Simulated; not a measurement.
## TaH2SCl4F: geometry relaxation (part 1 of 2)

TaH2SCl4F, computed with RHF/def2-SVP.

The input holds or restrains some coordinates. It belongs to a series of runs on one base structure; here: pulled along the bonds that form and break, towards end B. Figures and captions count atoms from 1; the log counts them from 0 in places.

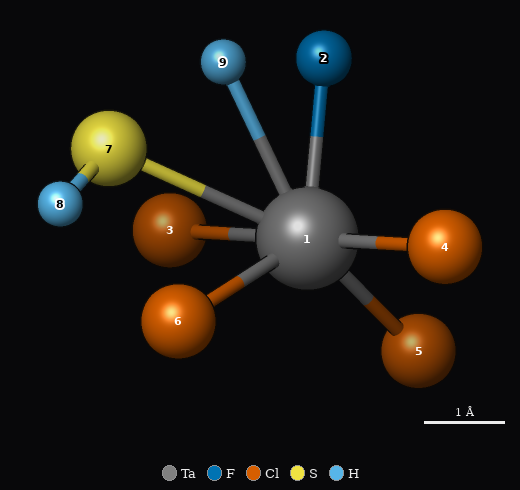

Fig. 1: The input geometry (ball-and-stick view, seen at a tilt; atoms are numbered from 1 in the order of the input). Sticks mark near contacts.

## Input file
```yaml
crystal:
  periodic: [false, false, false]
  atoms:
    - { symbol: Ta, position_ang: [0.0, 0.0, 0.0] }
    - { symbol: F, position_ang: [2.28, 0.0, 0.0] }
    - { symbol: Cl, position_ang: [0.0, 0.0, 2.47] }
    - { symbol: Cl, position_ang: [0.0, 0.0, -2.47] }
    - { symbol: Cl, position_ang: [-1.235, 2.139, 0.0] }
    - { symbol: Cl, position_ang: [-1.235, -2.139, 0.0] }
    - { symbol: S, position_ang: [0.8829, -2.249, 1.4151] }
    - { symbol: H, position_ang: [0.0982, -3.3559, 1.0702] }
    - { symbol: H, position_ang: [2.1101, -1.0903, 0.686] }
basis:
  gaussian: { orbitals: def2-SVP }
hamiltonian:
  xc: hf
relax:
  f_tol: 0.15
  max_steps: 25
  restrain:
    - { distance: [0, 6], at: 2.5, k: 30.0 }
    - { distance: [8, 1], at: 0.92, k: 30.0 }
    - { distance: [0, 1], at: 3.13, k: 30.0 }
    - { distance: [8, 6], at: 2.6, k: 30.0 }
output:
  orbitals: {}
```

Hardware: 4 threads of Arm Neoverse V2, 24 GiB of memory available, shared host.

Command:
```bash
dft run input.yaml --threads 4 --pin off --max-ram 5120MiB --backend cpu --events-out ev --progress --plain --runs-dir out
```

## Output
```
The last accepted step is kept in [file] (removed where the run ends without a failure and the disk answers)
Engine: dft, aarch64-unknown-linux-gnu
Functional definition: HF
  exchange = exact_x
  correlation = 0
1462 factors; integrals over basis functions are off by at most 3.1e-4 eV
mean field evaluation 1: about -65071.8573 eV, gradient 5.7e1 eV
mean field evaluation 2: about -65072.1581 eV, gradient 5.8e1 eV
mean field evaluation 4: about -65082.1845 eV, gradient 1.3e1 eV
mean field evaluation 8: about -65082.6803 eV, gradient 1.5e0 eV
mean field evaluation 16: about -65082.7201 eV, gradient 7.4e-5 eV
mean field evaluation 32: about -65078.6426 eV, gradient 3.9e0 eV
mean field evaluation 64: about -65077.8269 eV, gradient 1.9e1 eV
mean field -65082.72005766 eV, -2391.7458474670 hartree, gradient 7.4e-5 eV, S^2 0.000000; 0 other end points of the search recorded, 0 dependent functions left out
the calculation of the forces begins
reference -65082.72005766 eV, -2391.7458474670 hartree; 54, 54 occupied and 92, 92 virtual orbitals, 1462 factors
relax step   1: F+E_penalty+E_count = -65082.72005766 eV  Δ(F+E_penalty+E_count) = +0.000e0 eV  max|allowed force component| = 3.591e0 eV/Å  E_restraint = 23.04326750 eV  max|allowed force component, restraints' pulls added| = 2.434e1 eV/Å  Δτ_max = 0.0000 Å  (114 SCF iters, accepted)
  distance Ta 0 - S 6 = 2.8000 Å
  distance H 8 - F 1 = 1.2993 Å
  distance Ta 0 - F 1 = 2.2800 Å
  distance H 8 - S 6 = 1.8385 Å
these checks for a lower state are left out or cut short: starts, cluster_reference, orbital_swaps, neighbouring_geometries, increment
1462 factors; integrals over basis functions are off by at most 6.2e-4 eV
mean field -65083.83448426 eV, -2391.7868018893 hartree, gradient 1.9e-5 eV, S^2 0.000000; 0 other end points of the search recorded, 0 dependent functions left out
[... from here on the field's lines of each further geometry are left out, up to the last ...]
relax step   2: F+E_penalty+E_count = -65083.83448426 eV  Δ(F+E_penalty+E_count) = -1.114e0 eV  max|allowed force component| = 4.166e0 eV/Å  E_restraint = 9.25608054 eV  max|allowed force component, restraints' pulls added| = 1.678e1 eV/Å  Δτ_max = 0.2000 Å  (58 SCF iters, accepted)
relax step   3: F+E_penalty+E_count = -65084.79178510 eV  Δ(F+E_penalty+E_count) = -9.573e-1 eV  max|allowed force component| = 4.533e0 eV/Å  E_restraint = 2.74838587 eV  max|allowed force component, restraints' pulls added| = 8.562e0 eV/Å  Δτ_max = 0.1912 Å  (56 SCF iters, accepted)
relax step   4: F+E_penalty+E_count = -65086.12781533 eV  Δ(F+E_penalty+E_count) = -1.336e0 eV  max|allowed force component| = 3.427e0 eV/Å  E_restraint = 0.49342513 eV  max|allowed force component, restraints' pulls added| = 3.427e0 eV/Å  Δτ_max = 0.1962 Å  (50 SCF iters, accepted)
relax step   5: F+E_penalty+E_count = -65087.27776838 eV  Δ(F+E_penalty+E_count) = -1.150e0 eV  max|allowed force component| = 2.029e0 eV/Å  E_restraint = 0.04638921 eV  max|allowed force component, restraints' pulls added| = 2.029e0 eV/Å  Δτ_max = 0.1966 Å  (49 SCF iters, accepted)
relax step   6: F+E_penalty+E_count = -65088.05175423 eV  Δ(F+E_penalty+E_count) = -7.740e-1 eV  max|allowed force component| = 1.117e0 eV/Å  E_restraint = 0.00386192 eV  max|allowed force component, restraints' pulls added| = 1.117e0 eV/Å  Δτ_max = 0.1947 Å  (43 SCF iters, accepted)
relax step   7: F+E_penalty+E_count = -65088.57457489 eV  Δ(F+E_penalty+E_count) = -5.228e-1 eV  max|allowed force component| = 6.176e-1 eV/Å  E_restraint = 0.00106085 eV  max|allowed force component, restraints' pulls added| = 5.887e-1 eV/Å  Δτ_max = 0.1956 Å  (42 SCF iters, accepted)
relax step   8: F+E_penalty+E_count = -65088.93637279 eV  Δ(F+E_penalty+E_count) = -3.618e-1 eV  max|allowed force component| = 4.802e-1 eV/Å  E_restraint = 0.00235577 eV  max|allowed force component, restraints' pulls added| = 4.515e-1 eV/Å  Δτ_max = 0.1950 Å  (41 SCF iters, accepted)
relax step   9: F+E_penalty+E_count = -65089.15276759 eV  Δ(F+E_penalty+E_count) = -2.164e-1 eV  max|allowed force component| = 7.949e-1 eV/Å  E_restraint = 0.00327555 eV  max|allowed force component, restraints' pulls added| = 7.357e-1 eV/Å  Δτ_max = 0.1985 Å  (43 SCF iters, accepted)
relax step  10: F+E_penalty+E_count = -65089.24416424 eV  Δ(F+E_penalty+E_count) = -9.140e-2 eV  max|allowed force component| = 5.221e-1 eV/Å  E_restraint = 0.00324442 eV  max|allowed force component, restraints' pulls added| = 3.341e-1 eV/Å  Δτ_max = 0.2000 Å  (41 SCF iters, accepted)
relax step  11: F+E_penalty+E_count = -65089.30016680 eV  Δ(F+E_penalty+E_count) = -5.600e-2 eV  max|allowed force component| = 3.901e-1 eV/Å  E_restraint = 0.00355928 eV  max|allowed force component, restraints' pulls added| = 1.553e-1 eV/Å  Δτ_max = 0.1995 Å  (42 SCF iters, accepted)
relax step  12: F+E_penalty+E_count = -65089.34106269 eV  Δ(F+E_penalty+E_count) = -4.090e-2 eV  max|allowed force component| = 5.522e-1 eV/Å  E_restraint = 0.00368473 eV  max|allowed force component, restraints' pulls added| = 5.242e-1 eV/Å  Δτ_max = 0.1957 Å  (42 SCF iters, accepted)
relax step  13: F+E_penalty+E_count = -65089.37952179 eV  Δ(F+E_penalty+E_count) = -3.846e-2 eV  max|allowed force component| = 6.129e-1 eV/Å  E_restraint = 0.00408589 eV  max|allowed force component, restraints' pulls added| = 6.129e-1 eV/Å  Δτ_max = 0.1940 Å  (44 SCF iters, accepted)
relax step  14: F+E_penalty+E_count = -65089.42205086 eV  Δ(F+E_penalty+E_count) = -4.253e-2 eV  max|allowed force component| = 9.395e-1 eV/Å  E_restraint = 0.00214882 eV  max|allowed force component, restraints' pulls added| = 1.018e0 eV/Å  Δτ_max = 0.1954 Å  (43 SCF iters, accepted)
relax step  15: F+E_penalty+E_count = -65089.51769463 eV  Δ(F+E_penalty+E_count) = -9.564e-2 eV  max|allowed force component| = 6.345e-1 eV/Å  E_restraint = 0.00200771 eV  max|allowed force component, restraints' pulls added| = 5.533e-1 eV/Å  Δτ_max = 0.2000 Å  (47 SCF iters, accepted)
relax step  16: F+E_penalty+E_count = -65089.55977733 eV  Δ(F+E_penalty+E_count) = -4.208e-2 eV  max|allowed force component| = 7.893e-1 eV/Å  E_restraint = 0.00242371 eV  max|allowed force component, restraints' pulls added| = 7.745e-1 eV/Å  Δτ_max = 0.1939 Å  (49 SCF iters, accepted)
relax step  17: F+E_penalty+E_count = -65089.58622754 eV  Δ(F+E_penalty+E_count) = -2.645e-2 eV  max|allowed force component| = 6.033e-1 eV/Å  E_restraint = 0.00470248 eV  max|allowed force component, restraints' pulls added| = 3.062e-1 eV/Å  Δτ_max = 0.1929 Å  (47 SCF iters, accepted)
relax step  18: F+E_penalty+E_count = -65089.58475515 eV  Δ(F+E_penalty+E_count) = +1.472e-3 eV  max|allowed force component| = 4.666e-1 eV/Å  E_restraint = 0.00521240 eV  max|allowed force component, restraints' pulls added| = 1.917e-1 eV/Å  Δτ_max = 0.0745 Å  (41 SCF iters, rejected (line search))
the calculation of the forces begins
reference -65089.58858958 eV, -2391.9982613593 hartree; 54, 54 occupied and 92, 92 virtual orbitals, 1462 factors
relax step  19: F+E_penalty+E_count = -65089.58858958 eV  Δ(F+E_penalty+E_count) = -2.362e-3 eV  max|allowed force component| = 4.113e-1 eV/Å  E_restraint = 0.00456997 eV  max|allowed force component, restraints' pulls added| = 8.696e-2 eV/Å  Δτ_max = 0.0363 Å  (43 SCF iters, accepted)
  distance Ta 0 - S 6 = 2.4846 Å
  distance H 8 - F 1 = 0.9126 Å
  distance Ta 0 - F 1 = 3.1267 Å
  distance H 8 - S 6 = 2.6018 Å
1462 factors; integrals over basis functions are off by at most 8.8e-4 eV
mean field evaluation 256: about -65079.9033 eV, gradient 6.5e1 eV
```

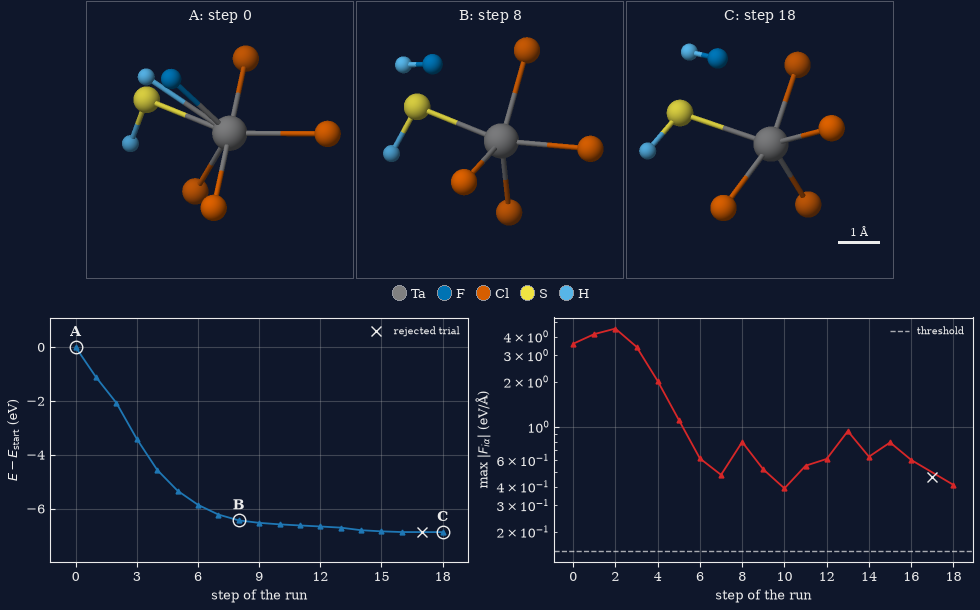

Fig. 2: Frames of the restrained relaxation (ball-and-stick view, seen at a tilt) above the curves, on which the letters mark them (the first geometry is step 0 here and step 1 in the log).

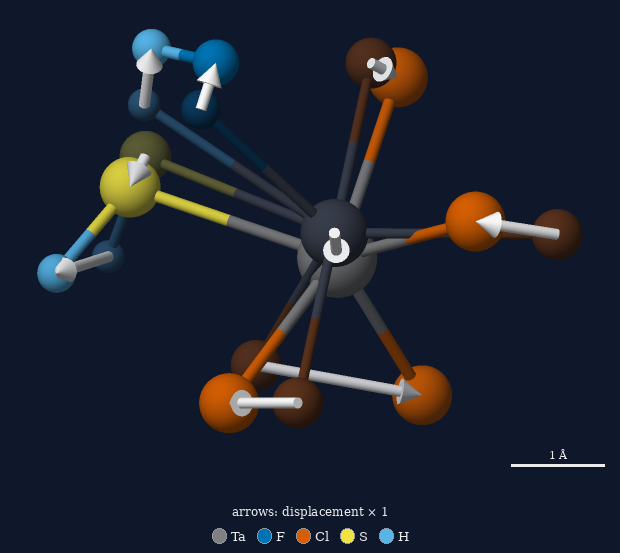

Fig. 3: Start (faint) and end (solid) with the displacements as white arrows, at true length (ball-and-stick view, seen at a tilt). The two geometries are laid on each other by the best rigid fit. The largest move after the best rigid fit is that of Cl6, 1.86 Å. Largest moves by element: Cl 1.86 Å, H 1.62 Å, Ta 0.82 Å, F 0.53 Å, S 0.41 Å. Among the contacts that change: Ta1–F2 2.280 → 3.127 Å, Ta1–H9 2.472 → 3.301 Å, F2–H9 1.299 → 0.913 Å, Ta1–S7 2.800 → 2.485 Å. New bonds form: F2–H9 (1.30 → 0.91 Å). Bonds break: Ta1–F2 (2.28 → 3.13 Å). Among the angles that change: Cl6–Ta1–S7 57.5° → 111.2°, Cl4–Ta1–S7 120.4° → 86.0°, Cl3–Ta1–S7 59.6° → 81.2°. Over 18 geometry steps the energy falls by 6.869 eV. Largest force component: 3.6 eV/Å at the start, 0.41 eV/Å at the end. The line search rejected the trial step at point 17 (counted from 0) and went back. (Atoms are counted from 1 in the order of the input.)

```
mean field -65089.58858958 eV, -2391.9982613593 hartree, gradient 1.6e-5 eV, S^2 0.000000; 1 other end points of the search recorded, 0 dependent functions left out
the calculation of the forces begins
reference -65089.58858958 eV, -2391.9982613593 hartree; 54, 54 occupied and 92, 92 virtual orbitals, 1462 factors
Total energy: -65089.58858958 eV, -2391.9982613593 hartree
Atom 0 at    -0.576833    -0.518210     0.337736 Å, force     0.411321    -0.346335     0.122016 eV/Å
Atom 1 at     2.439502     0.304265     0.296951 Å, force     0.023777    -0.280069     0.142960 eV/Å
Atom 2 at    -0.344581     0.097197     2.576590 Å, force    -0.002460     0.000518    -0.009254 eV/Å
Atom 3 at    -0.168305    -1.283446    -1.837881 Å, force    -0.012317     0.004858     0.005596 eV/Å
Atom 4 at    -0.471948     1.680531    -0.356772 Å, force     0.005555    -0.004882     0.009050 eV/Å
Atom 5 at    -2.753718    -1.164046     0.444781 Å, force    -0.000292    -0.000535    -0.005454 eV/Å
Atom 6 at     0.937695    -2.342887     1.079495 Å, force    -0.304085     0.284354    -0.119221 eV/Å
Atom 7 at     1.134804    -2.997106    -0.067519 Å, force    -0.031706     0.026783     0.009014 eV/Å
Atom 8 at     2.704584    -0.471497     0.697918 Å, force    -0.089791     0.315308    -0.154706 eV/Å
Dipole moment:     0.085164    -0.322707    -0.036327 e Å
```

## Trajectory as extended XYZ (Å, eV, eV/Å), 19 frames, from step=1 to step=19
```
9
Properties=species:S:1:pos:R:3:forces:R:3 step=1 energy=-65082.72006
Ta    0.0000    0.0000    0.0000   -0.0966  -2.7323   0.8357
F     2.2800    0.0000    0.0000   -3.1252  -2.3345   1.7309
Cl    0.0000    0.0000    2.4700   -0.8529   3.3739  -0.5992
Cl    0.0000    0.0000   -2.4700    0.3358  -0.0246   2.2638
Cl   -1.2350    2.1390    0.0000    1.2267  -2.1033   0.2237
Cl   -1.2350   -2.1390    0.0000   -3.5909   3.0442  -2.9882
S     0.8829   -2.2490    1.4151    3.2099  -0.4690   0.3276
H     0.0982   -3.3559    1.0702    2.6122   0.8531  -0.3632
H     2.1101   -1.0903    0.6860    0.2808   0.3925  -1.4311
9
Properties=species:S:1:pos:R:3:forces:R:3 step=2 energy=-65083.83448
Ta   -0.1538   -0.1009    0.0523    0.1945  -1.9677   0.2513
F     2.4313   -0.0407    0.0288   -2.7205  -4.1657   2.7030
Cl   -0.0130    0.0438    2.4669   -0.7082   3.1162  -0.3946
Cl    0.0034   -0.0012   -2.4375    0.3761  -0.1517   2.3375
Cl   -1.2206    2.1114    0.0034    0.7680  -1.8826   0.3201
Cl   -1.2901   -2.1113   -0.0384   -3.8715   2.1102  -2.6679
S     0.7933   -2.2669    1.4453    3.0645  -0.6420   0.2054
H     0.1166   -3.3645    1.0588    1.3514   0.1582  -0.2780
H     2.2342   -0.9649    0.5918    1.5458   3.4250  -2.4768
9
Properties=species:S:1:pos:R:3:forces:R:3 step=3 energy=-65084.79179
Ta   -0.2685   -0.1912    0.0954    0.9226  -0.1754  -0.0187
F     2.5479   -0.0882    0.0589   -0.9191   1.0186  -0.5020
Cl   -0.0217    0.0869    2.4630   -0.5701   2.7255  -0.2859
Cl    0.0099   -0.0049   -2.4017    0.3597  -0.3026   2.4352
Cl   -1.2137    2.0847    0.0095    0.5021  -1.8317   0.3259
Cl   -1.3524   -2.0931   -0.0747   -4.5330   0.3918  -2.4780
S     0.7238   -2.2803    1.4532    3.2534   0.2022   0.4714
H     0.1225   -3.3710    1.0548    0.3833  -0.6848  -0.6158
H     2.3535   -0.8381    0.5129    0.6012  -1.3437   0.6679
9
Properties=species:S:1:pos:R:3:forces:R:3 step=4 energy=-65086.12781
Ta   -0.3348   -0.2765    0.1451    0.9698   0.2559  -0.3048
F     2.6634   -0.0477    0.0399   -0.6355   0.8757  -0.4116
Cl   -0.0412    0.1914    2.4570   -0.2562   1.8186  -0.2232
Cl    0.0268   -0.0227   -2.3009    0.3996  -0.4219   2.1772
Cl   -1.1996    2.0091    0.0250    0.1830  -1.5581   0.2645
Cl   -1.5299   -2.0969   -0.1580   -3.4274   0.0277  -1.5410
S     0.6940   -2.2710    1.4420    2.2430   0.8318   0.1995
H     0.1387   -3.3795    1.0331    0.0692  -0.6596  -0.7620
H     2.4838   -0.8015    0.4881    0.4545  -1.1700   0.6014
```

Timing: the run behind this (9 atoms in its input) took 57 s on 4 threads of Arm Neoverse V2. The machine was shared with other jobs. The program was a development build.
